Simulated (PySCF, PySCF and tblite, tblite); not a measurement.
# C5H10O: a scan of pseudorotation

How do energy and shieldings of C5H10O (`C[C@@H]1CCOC1`) change along pseudorotation?

Programs: PySCF 2.14.0 with density-fitted response routines of our own, and tblite 0.8.0. All values are computed, except where a source is named. Atoms count from 0 throughout.

### Step 1. The molecule as given

16 atoms, charge 0, multiplicity 1; geometry from: force field or distance geometry start.

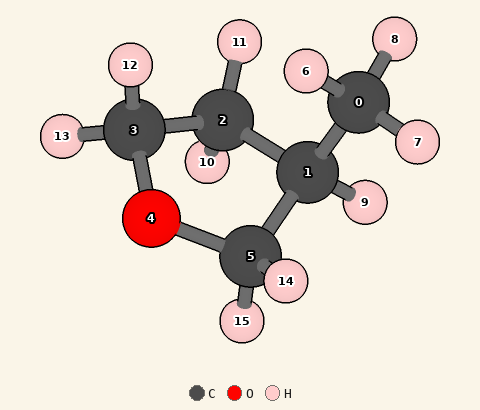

The starting geometry (carbon dark grey, oxygen red, hydrogen pink), atoms numbered.

### Step 2. GFN2-xTB relaxation, start minimum

What the job is given:

```
{"job": {"xc": "GFN2-xTB", "basis": "xTB", "kind": "relax"}, "charge": 0, "multiplicity": 1}
C     -1.571600     0.611900    -0.012700
C     -0.561400    -0.506800     0.115600
C      0.695800    -0.064600     0.868000
C      1.520700     0.583400    -0.236100
O      1.151400    -0.056600    -1.453900
C      0.020900    -0.911200    -1.223400
H     -1.168600     1.490700    -0.533500
H     -2.445700     0.275900    -0.574600
H     -1.923100     0.936800     0.975400
H     -1.044700    -1.362300     0.622500
H      1.210700    -0.941500     1.254800
H      0.494000     0.612100     1.704900
H      1.304600     1.647400    -0.311000
H      2.599000     0.449700    -0.060600
H     -0.686200    -0.816700    -2.047700
H      0.396600    -1.939200    -1.179900
```

Started as:

```console
$ OMP_NUM_THREADS=1 python ens_run.py task.json out
```

One launch serves the whole session.

The log of the run:

```text
step      E/eV     max force
  0    -540.75637    0.799
  1    -540.77817    0.229
  2    -540.78278    0.196
  3    -540.78625    0.145
  4    -540.78821    0.119
  5    -540.78929    0.083
  6    -540.78992    0.062
  7    -540.79047    0.058
  8    -540.79088    0.050
  9    -540.79110    0.030
 10    -540.79122    0.025
 11    -540.79136    0.034
 12    -540.79155    0.049
 13    -540.79175    0.047
 14    -540.79193    0.033
 15    -540.79210    0.031
 16    -540.79231    0.039
 17    -540.79252    0.041
 18    -540.79269    0.031
 19    -540.79280    0.032
 20    -540.79290    0.030
 21    -540.79301    0.028
 22    -540.79312    0.025
 23    -540.79321    0.022
 24    -540.79330    0.025
 25    -540.79343    0.032
 26    -540.79360    0.044
 27    -540.79384    0.047
 28    -540.79414    0.051
 29    -540.79452    0.062
 30    -540.79499    0.068
 31    -540.79557    0.064
 32    -540.79624    0.071
 33    -540.79704    0.071
 34    -540.79803    0.083
 35    -540.79907    0.081
 36    -540.79996    0.071
 37    -540.79652    0.332
 38    -540.80088    0.061
 39    -540.80126    0.059
 40    -540.80208    0.135
 41    -540.80271    0.032
 42    -540.80295    0.030
 43    -540.80341    0.040
 44    -540.80356    0.029
 45    -540.80369    0.022
 46    -540.80375    0.019
 47    -540.80382    0.016
 48    -540.80387    0.019
 49    -540.80392    0.020
 50    -540.80398    0.020
 51    -540.80405    0.018
 52    -540.80413    0.022
 53    -540.80422    0.029
 54    -540.80433    0.032
 55    -540.80444    0.030
 56    -540.80458    0.033
 57    -540.80475    0.040
 58    -540.80494    0.048
 59    -540.80520    0.039
 60    -540.80558    0.042
 61    -540.80583    0.033
 62    -540.80605    0.034
 63    -540.80623    0.029
 64    -540.80638    0.022
 65    -540.80648    0.027
 66    -540.80655    0.017
 67    -540.80660    0.016
 68    -540.80665    0.016
 69    -540.80670    0.017
 70    -540.80677    0.019
 71    -540.80684    0.018
 72    -540.80690    0.017
 73    -540.80696    0.019
 74    -540.80703    0.019
 75    -540.80710    0.018
 76    -540.80720    0.021
 77    -540.80730    0.023
 78    -540.80740    0.021
 79    -540.80748    0.018
 80    -540.80753    0.013
 81    -540.80757    0.016
 82    -540.80761    0.018
 83    -540.80766    0.020
 84    -540.80771    0.023
 85    -540.80778    0.022
 86    -540.80799    0.036
 87    -540.80815    0.040
 88    -540.80841    0.038
 89    -540.80862    0.036
 90    -540.80878    0.056
 91    -540.80896    0.039
 92    -540.80914    0.031
 93    -540.80935    0.035
 94    -540.80944    0.024
 95    -540.80954    0.016
 96    -540.80960    0.016
 97    -540.80964    0.015
 98    -540.80968    0.014
 99    -540.80972    0.016
100    -540.80976    0.013
101    -540.80980    0.022
102    -540.80984    0.016
103    -540.80988    0.014
104    -540.80991    0.021
105    -540.80995    0.018
106    -540.80998    0.014
107    -540.81001    0.014
108    -540.80999    0.027
109    -540.81003    0.007
110    -540.81003    0.005
111    -540.81003    0.004
112    -540.81004    0.003
113    -540.81004    0.002
```

The energy fell by 0.054 eV, and the atoms moved 0.51 Å (root mean square).

### Step 3. Relaxed scan, pseudorotation

What the job is given:

```
{"job": {"xc": "GFN2-xTB", "basis": "xTB", "coordinate": [["phase", [1, 2, 3, 4, 5], 1]], "kind": "drive"}, "charge": 0, "multiplicity": 1}
C     -1.773106     0.403966     0.083071
C     -0.526428    -0.473233     0.108319
C      0.640788     0.206142     0.852947
C      1.722867     0.368354    -0.228544
O      1.051805     0.302789    -1.465559
C      0.051113    -0.675370    -1.307232
H     -1.555813     1.346569    -0.414168
H     -2.578059    -0.093962    -0.453375
H     -2.112911     0.611532     1.095671
H     -0.774394    -1.437773     0.556968
H      1.003429    -0.390939     1.687326
H      0.332346     1.178913     1.233318
H      2.247125     1.323160    -0.183524
H      2.458216    -0.448130    -0.158460
H     -0.684525    -0.532112    -2.098500
H      0.489948    -1.680961    -1.400519
```

The log of the run:

```text
point  coordinate     E/eV
  0   -144.000     -540.80925
  1   -126.000     -540.80609
  2   -108.000     -540.80161
  3    -90.000     -540.79598
  4    -72.000     -540.79098
  5    -54.000     -540.79010
  6    -35.900     -540.79525
  7    -17.900     -540.80418
  8      0.000     -540.81080
  9     18.000     -540.81240
 10     36.000     -540.81127
 11     54.000     -540.80909
 12     72.000     -540.80755
 13     90.000     -540.80668
 14    108.000     -540.80580
 15    126.000     -540.80549
 16    144.000     -540.80553
 17    162.000     -540.80676
 18    180.000     -540.80888
 19    198.000     -540.80994
```

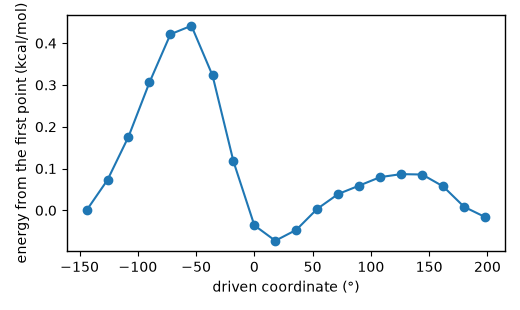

Energy along the scan.

### Step 4. Shieldings, coordinate held at 0: PBE0/pcSseg-1 in dichloromethane

What the job is given:

```
{"job": {"kind": "nmr", "xc": "PBE0", "basis": "pcSseg-1", "solvent": "dichloromethane", "every": 2, "pop": false}, "charge": 0, "multiplicity": 1}
C     -1.718966     0.448199     0.095180
C     -0.517919    -0.488717     0.136366
C      0.690667     0.120035     0.872858
C      1.683155     0.394914    -0.262129
O      1.443974    -0.616593    -1.213076
C      0.043685    -0.773817    -1.276720
H     -1.442906     1.406632    -0.339628
H     -2.516503     0.013815    -0.504082
H     -2.099316     0.620750     1.099672
H     -0.818227    -1.424133     0.613701
H      1.117186    -0.598150     1.572302
H      0.431300     1.026003     1.416196
H      1.494814     1.384978    -0.706061
H      2.728638     0.330954     0.039297
H     -0.380368    -0.057745    -1.996582
H     -0.158281    -1.786621    -1.626919
```

The log of the run:

```text
coarse grid: 12720 points
cycle   1  E = -271.3041882668  dE =  6.867e-01  |g| = 5.537e-01  |ddm| = 3.383e+00
cycle   2  E = -271.2673245707  dE =  3.686e-02  |g| = 7.308e-01  |ddm| = 9.849e-01
cycle   3  E = -271.3654955936  dE = -9.817e-02  |g| = 7.228e-02  |ddm| = 5.999e-01
cycle   4  E = -271.3663310023  dE = -8.354e-04  |g| = 2.940e-02  |ddm| = 6.359e-02
cycle   5  E = -271.3665265539  dE = -1.956e-04  |g| = 4.988e-03  |ddm| = 2.619e-02
cycle   6  E = -271.3665315368  dE = -4.983e-06  |g| = 1.233e-03  |ddm| = 4.819e-03
final grid: 120968 points
cycle   7  E = -271.4150534024  dE = -3.315e-05  |g| = 1.202e-02  |ddm| = 2.618e-02
cycle   8  E = -271.4150269650  dE =  2.644e-05  |g| = 1.697e-02  |ddm| = 1.953e-02
cycle   9  E = -271.4150832390  dE = -5.627e-05  |g| = 1.230e-03  |ddm| = 1.144e-02
cycle  10  E = -271.4150835491  dE = -3.101e-07  |g| = 1.716e-04  |ddm| = 1.091e-03
cycle  11  E = -271.4150835548  dE = -5.693e-09  |g| = 4.438e-05  |ddm| = 1.872e-04
cycle  12  E = -271.4150835552  dE = -3.723e-10  |g| = 1.808e-05  |ddm| = 5.006e-05
converged SCF energy = -271.4150835552

GIAO shielding tensors (ppm)
atom      isotropic    diamagn.    paramagn.     s11        s22        s33       span
  0 C      165.422     247.118     -81.696    152.746    159.428    184.091     31.344
  1 C      151.957     248.658     -96.701    123.536    165.435    166.900     43.364
  2 C      149.419     248.915     -99.497    119.652    158.777    169.828     50.176
  3 C      115.808     246.722    -130.913     72.266    105.169    169.991     97.725
  4 O      270.538     397.572    -127.034    190.799    258.200    362.615    171.816
  5 C      107.040     246.470    -139.430     63.897    102.265    154.957     91.060
  6 H       30.848      30.622       0.226     26.805     29.714     36.026      9.221
  7 H       30.754      29.473       1.281     25.964     28.247     38.050     12.086
  8 H       30.431      29.678       0.753     25.796     27.923     37.575     11.779
  9 H       29.363      32.157      -2.794     25.611     26.743     35.735     10.124
 10 H       29.587      31.009      -1.422     24.664     27.416     36.682     12.018
 11 H       30.354      31.471      -1.117     26.150     28.878     36.035      9.885
 12 H       28.044      30.079      -2.035     23.263     26.930     33.939     10.677
 13 H       27.545      28.863      -1.318     23.039     25.997     33.599     10.561
 14 H       28.490      30.626      -2.136     23.255     29.096     33.119      9.864
 15 H       27.265      29.704      -2.439     23.047     26.563     32.185      9.138
```

It took 19 s on 1 thread of Arm Neoverse V1, shared host; peak memory 0.82 GiB.

Key values: HOMO -7.29 eV, LUMO 1.55 eV; dipole 2.05 D.

Orbitals, density, ELF and potential are computed afterwards from the orbital file.

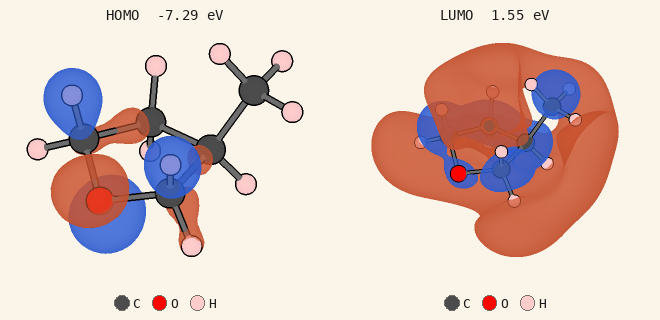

Frontier orbitals at PBE0/pcSseg-1; each surface holds 70 % of the orbital's density, blue and red mark the sign.

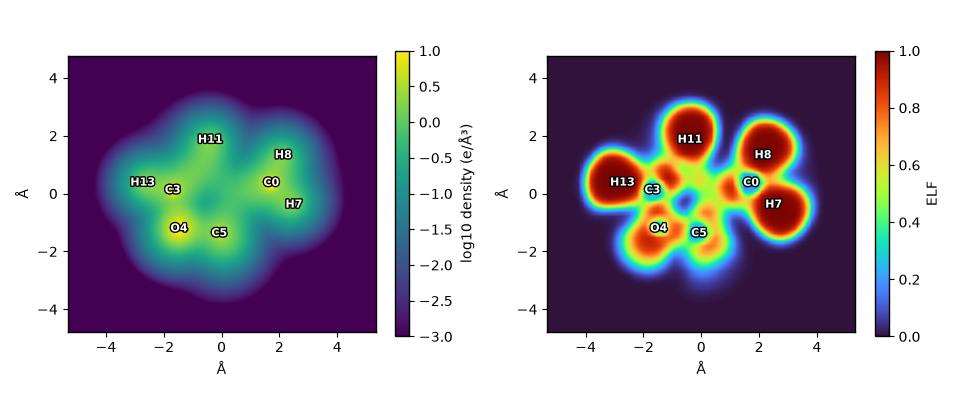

Density (left) and ELF (right) in a plane through or near 8 of the atoms.

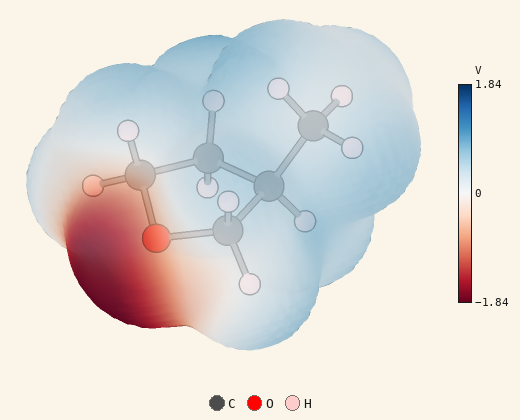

Electrostatic potential on the surface of density 0.002 e/bohr³; red is low, blue high. It runs from -1.84 V near O4 to 0.72 V near H11.

### Step 5. Shieldings, coordinate held at 72: PBE0/pcSseg-1 in dichloromethane

What the job is given:

```
{"job": {"kind": "nmr", "xc": "PBE0", "basis": "pcSseg-1", "solvent": "dichloromethane", "every": 2, "pop": false}, "charge": 0, "multiplicity": 1}
C     -1.867271     0.162502     0.258868
C     -0.471778    -0.411868     0.082347
C      0.640814     0.452744     0.687198
C      1.863901     0.115487    -0.179376
O      1.399119    -0.590814    -1.320943
C     -0.007037    -0.489760    -1.375322
H     -1.930313     1.157957    -0.175864
H     -2.603244    -0.472683    -0.228363
H     -2.115977     0.231199     1.315424
H     -0.428904    -1.415253     0.517071
H      0.814383     0.237697     1.739151
H      0.382670     1.507683     0.586194
H      2.394625     1.021363    -0.498344
H      2.574403    -0.535198     0.340475
H     -0.307260     0.420878    -1.917492
H     -0.382169    -1.362189    -1.912239
```

The log of the run:

```text
coarse grid: 12720 points
cycle   1  E = -271.3050632914  dE =  6.851e-01  |g| = 5.563e-01  |ddm| = 3.371e+00
cycle   2  E = -271.2686395741  dE =  3.642e-02  |g| = 7.322e-01  |ddm| = 1.026e+00
cycle   3  E = -271.3665822856  dE = -9.794e-02  |g| = 7.216e-02  |ddm| = 6.302e-01
cycle   4  E = -271.3674261761  dE = -8.439e-04  |g| = 2.915e-02  |ddm| = 6.511e-02
cycle   5  E = -271.3676194922  dE = -1.933e-04  |g| = 4.847e-03  |ddm| = 2.669e-02
cycle   6  E = -271.3676241273  dE = -4.635e-06  |g| = 1.391e-03  |ddm| = 4.677e-03
final grid: 120968 points
cycle   7  E = -271.4159139047  dE = -3.245e-05  |g| = 1.234e-02  |ddm| = 3.120e-02
cycle   8  E = -271.4158853768  dE =  2.853e-05  |g| = 1.756e-02  |ddm| = 2.130e-02
cycle   9  E = -271.4159449243  dE = -5.955e-05  |g| = 1.222e-03  |ddm| = 1.247e-02
cycle  10  E = -271.4159452360  dE = -3.116e-07  |g| = 1.519e-04  |ddm| = 1.099e-03
cycle  11  E = -271.4159452403  dE = -4.387e-09  |g| = 4.759e-05  |ddm| = 1.724e-04
cycle  12  E = -271.4159452408  dE = -4.389e-10  |g| = 1.783e-05  |ddm| = 4.642e-05
converged SCF energy = -271.4159452408

GIAO shielding tensors (ppm)
atom      isotropic    diamagn.    paramagn.     s11        s22        s33       span
  0 C      170.356     246.032     -75.676    152.961    169.542    188.565     35.604
  1 C      148.324     248.228     -99.904    125.016    157.186    162.771     37.755
  2 C      149.879     249.958    -100.079    119.195    154.402    176.039     56.844
  3 C      115.110     244.170    -129.060     68.857    105.821    170.652    101.795
  4 O      289.728     398.152    -108.424    194.930    285.028    389.226    194.296
  5 C      107.567     247.123    -139.556     66.041    102.861    153.799     87.758
  6 H       31.103      30.116       0.987     26.995     29.257     37.057     10.062
  7 H       30.502      29.030       1.472     25.563     27.972     37.970     12.407
  8 H       30.302      29.333       0.968     25.772     27.897     37.236     11.465
  9 H       29.584      32.237      -2.653     26.048     27.299     35.403      9.355
 10 H       29.620      31.139      -1.519     25.868     27.137     35.853      9.985
 11 H       30.207      32.004      -1.797     25.587     29.470     35.564      9.977
 12 H       27.530      28.751      -1.220     22.807     26.413     33.371     10.565
 13 H       27.505      29.055      -1.550     22.495     26.224     33.794     11.299
 14 H       28.450      31.044      -2.594     23.369     28.497     33.485     10.116
 15 H       27.525      29.994      -2.469     23.274     27.021     32.280      9.006
```

Wall time 14 s (1 thread of Arm Neoverse V1, shared host); peak memory 0.85 GiB.

This run: HOMO -7.10 eV, LUMO 1.57 eV; dipole 2.23 D.

### Step 6. Shieldings, coordinate held at 144: PBE0/pcSseg-1 in dichloromethane

What the job is given:

```
{"job": {"kind": "nmr", "xc": "PBE0", "basis": "pcSseg-1", "solvent": "dichloromethane", "every": 2, "pop": false}, "charge": 0, "multiplicity": 1}
C     -1.848644     0.185029     0.258185
C     -0.450508    -0.389943     0.086296
C      0.651174     0.483759     0.697105
C      1.847056     0.126270    -0.180055
O      1.322247    -0.011934    -1.483953
C     -0.010219    -0.490213    -1.388904
H     -1.910825     1.175093    -0.188699
H     -2.585194    -0.457208    -0.219540
H     -2.094475     0.266446     1.314956
H     -0.412959    -1.384806     0.541309
H      0.823749     0.278421     1.750823
H      0.401879     1.538301     0.571728
H      2.619541     0.896006    -0.212930
H      2.298364    -0.821807     0.151664
H     -0.632872     0.134502    -2.037616
H     -0.058722    -1.523531    -1.754103
```

The log of the run:

```text
coarse grid: 12720 points
cycle   1  E = -271.3036810523  dE =  6.856e-01  |g| = 5.584e-01  |ddm| = 3.365e+00
cycle   2  E = -271.2653311432  dE =  3.835e-02  |g| = 7.398e-01  |ddm| = 1.004e+00
cycle   3  E = -271.3658066297  dE = -1.005e-01  |g| = 7.192e-02  |ddm| = 6.099e-01
cycle   4  E = -271.3666401520  dE = -8.335e-04  |g| = 2.925e-02  |ddm| = 6.334e-02
cycle   5  E = -271.3668343974  dE = -1.942e-04  |g| = 4.914e-03  |ddm| = 2.641e-02
cycle   6  E = -271.3668391813  dE = -4.784e-06  |g| = 1.341e-03  |ddm| = 4.758e-03
final grid: 120968 points
cycle   7  E = -271.4155501866  dE = -3.476e-05  |g| = 1.255e-02  |ddm| = 2.965e-02
cycle   8  E = -271.4155211660  dE =  2.902e-05  |g| = 1.779e-02  |ddm| = 2.077e-02
cycle   9  E = -271.4155823027  dE = -6.114e-05  |g| = 1.249e-03  |ddm| = 1.220e-02
cycle  10  E = -271.4155826285  dE = -3.258e-07  |g| = 1.547e-04  |ddm| = 1.084e-03
cycle  11  E = -271.4155826331  dE = -4.609e-09  |g| = 4.915e-05  |ddm| = 1.777e-04
cycle  12  E = -271.4155826336  dE = -4.646e-10  |g| = 1.856e-05  |ddm| = 4.880e-05
converged SCF energy = -271.4155826336

GIAO shielding tensors (ppm)
atom      isotropic    diamagn.    paramagn.     s11        s22        s33       span
  0 C      166.660     245.978     -79.318    150.165    163.787    186.027     35.862
  1 C      149.440     249.136     -99.696    123.475    159.178    165.667     42.192
  2 C      147.436     248.932    -101.496    122.180    151.627    168.501     46.321
  3 C      113.411     246.068    -132.657     68.911    108.302    163.018     94.107
  4 O      288.074     398.301    -110.227    194.526    283.883    385.812    191.286
  5 C      108.320     245.391    -137.071     65.298    100.564    159.098     93.800
  6 H       30.990      30.207       0.783     27.008     29.256     36.706      9.697
  7 H       30.418      29.089       1.329     25.716     27.885     37.654     11.938
  8 H       30.308      29.386       0.923     25.668     27.944     37.313     11.645
  9 H       29.355      32.503      -3.148     25.852     27.111     35.101      9.249
 10 H       29.771      31.005      -1.234     26.182     27.104     36.027      9.845
 11 H       30.275      31.715      -1.440     25.759     29.344     35.723      9.964
 12 H       27.484      28.708      -1.224     23.047     25.984     33.420     10.373
 13 H       27.892      29.807      -1.914     22.759     26.506     34.413     11.654
 14 H       28.146      30.569      -2.423     23.366     28.096     32.976      9.610
 15 H       27.472      29.855      -2.384     22.945     27.002     32.468      9.523
```

Run time: 14 s. Hardware: 1 thread of Arm Neoverse V1, shared host; peak memory 0.83 GiB.

Key values: HOMO -7.10 eV, LUMO 1.60 eV; dipole 2.24 D.

### Step 7. Shieldings, coordinate held at 216: PBE0/pcSseg-1 in dichloromethane

What the job is given:

```
{"job": {"kind": "nmr", "xc": "PBE0", "basis": "pcSseg-1", "solvent": "dichloromethane", "every": 2, "pop": false}, "charge": 0, "multiplicity": 1}
C     -1.726100     0.470752     0.049446
C     -0.545892    -0.492367     0.119352
C      0.651071     0.122991     0.869161
C      1.669446     0.436820    -0.245428
O      0.990495     0.286279    -1.472951
C      0.047243    -0.740858    -1.277714
H     -1.426890     1.387163    -0.454249
H     -2.549427     0.023452    -0.503603
H     -2.077578     0.717261     1.049250
H     -0.867041    -1.430582     0.576962
H      1.072421    -0.571342     1.594150
H      0.353848     1.028902     1.394542
H      2.055651     1.456103    -0.204990
H      2.516050    -0.264704    -0.200174
H     -0.687156    -0.677429    -2.080535
H      0.542130    -1.724108    -1.315321
```

The log of the run:

```text
coarse grid: 12720 points
cycle   1  E = -271.3035955122  dE =  6.882e-01  |g| = 5.559e-01  |ddm| = 3.379e+00
cycle   2  E = -271.2629282668  dE =  4.067e-02  |g| = 7.440e-01  |ddm| = 9.951e-01
cycle   3  E = -271.3655321015  dE = -1.026e-01  |g| = 7.171e-02  |ddm| = 6.140e-01
cycle   4  E = -271.3663455136  dE = -8.134e-04  |g| = 2.945e-02  |ddm| = 6.217e-02
cycle   5  E = -271.3665403890  dE = -1.949e-04  |g| = 5.240e-03  |ddm| = 2.585e-02
cycle   6  E = -271.3665458945  dE = -5.506e-06  |g| = 1.186e-03  |ddm| = 5.011e-03
final grid: 120968 points
cycle   7  E = -271.4150635300  dE = -3.348e-05  |g| = 1.206e-02  |ddm| = 2.789e-02
cycle   8  E = -271.4150376158  dE =  2.591e-05  |g| = 1.692e-02  |ddm| = 1.923e-02
cycle   9  E = -271.4150936748  dE = -5.606e-05  |g| = 1.237e-03  |ddm| = 1.112e-02
cycle  10  E = -271.4150939880  dE = -3.132e-07  |g| = 1.831e-04  |ddm| = 1.102e-03
cycle  11  E = -271.4150939944  dE = -6.364e-09  |g| = 4.327e-05  |ddm| = 1.861e-04
cycle  12  E = -271.4150939947  dE = -3.307e-10  |g| = 1.850e-05  |ddm| = 4.723e-05
converged SCF energy = -271.4150939947

GIAO shielding tensors (ppm)
atom      isotropic    diamagn.    paramagn.     s11        s22        s33       span
  0 C      162.815     247.611     -84.796    138.198    163.843    186.404     48.206
  1 C      150.024     247.378     -97.354    125.995    159.979    164.099     38.104
  2 C      151.668     249.664     -97.996    122.518    156.030    176.455     53.937
  3 C      115.350     244.596    -129.246     68.307    105.970    171.773    103.466
  4 O      285.773     397.906    -112.134    207.257    295.830    354.230    146.973
  5 C      108.454     246.959    -138.505     69.677    106.047    149.639     79.962
  6 H       30.630      30.684      -0.054     26.404     29.932     35.555      9.150
  7 H       30.648      29.722       0.926     25.931     27.847     38.167     12.235
  8 H       30.697      29.955       0.742     25.951     28.550     37.589     11.638
  9 H       29.456      31.993      -2.537     25.171     27.272     35.925     10.754
 10 H       29.579      31.020      -1.441     25.079     27.230     36.428     11.349
 11 H       30.264      31.644      -1.380     25.915     28.952     35.923     10.008
 12 H       27.348      28.878      -1.531     22.985     25.830     33.228     10.243
 13 H       27.950      29.020      -1.070     22.172     27.048     34.629     12.457
 14 H       27.963      30.334      -2.371     23.844     26.833     33.213      9.369
 15 H       28.013      30.295      -2.282     22.732     26.981     34.326     11.594
```

It took 14 s on 1 thread of Arm Neoverse V1, shared host; peak memory 0.84 GiB.

Key values: HOMO -7.23 eV, LUMO 1.54 eV; dipole 2.07 D.

[end of part 1 of 4]
